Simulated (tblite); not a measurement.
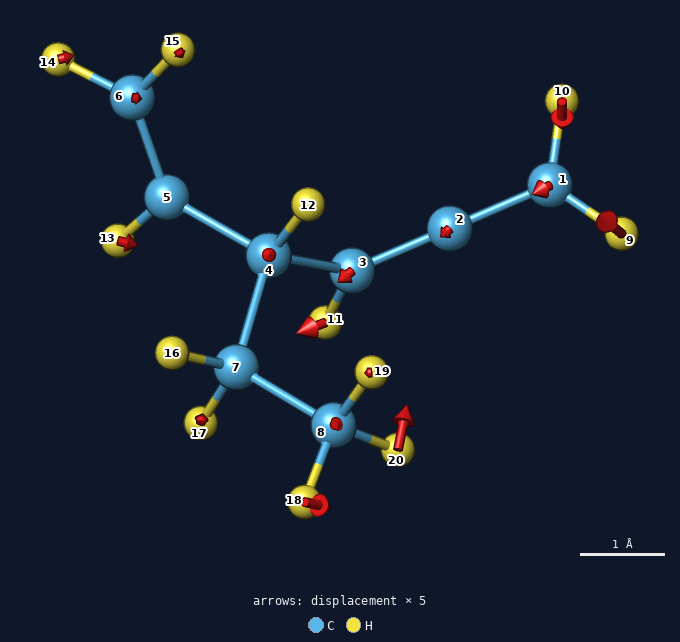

A relaxation of C₈H₁₂. The starting structure is drawn; red arrows show the displacements, 5 times their true length. The two geometries are superimposed by the best rigid fit.

Style: ball-and-stick. Shown at a tilt.

The calculation used GFN2-xTB geometry optimisation, gas phase in tblite. 

What happened in the run?

Answer. H9 moves most after the best rigid fit: 0.15 Å. By element the largest moves are H 0.15 Å, C 0.06 Å. Among the contacts that change: C1–C2 1.315 → 1.295 Å, C5–C6 1.336 → 1.319 Å, C2–C3 1.281 → 1.296 Å, C4–H12 1.107 → 1.094 Å. Among the angles between lasting bonds that change: H9–C1–H10 119.0° → 116.3°, C8–C7–H16 107.3° → 109.6°, C2–C3–H11 118.4° → 120.5°. After 43 geometry steps the energy has fallen by 9.35 kJ/mol. The run took 0.21 s on 1 thread of Arm Neoverse V2, with other jobs on the host.
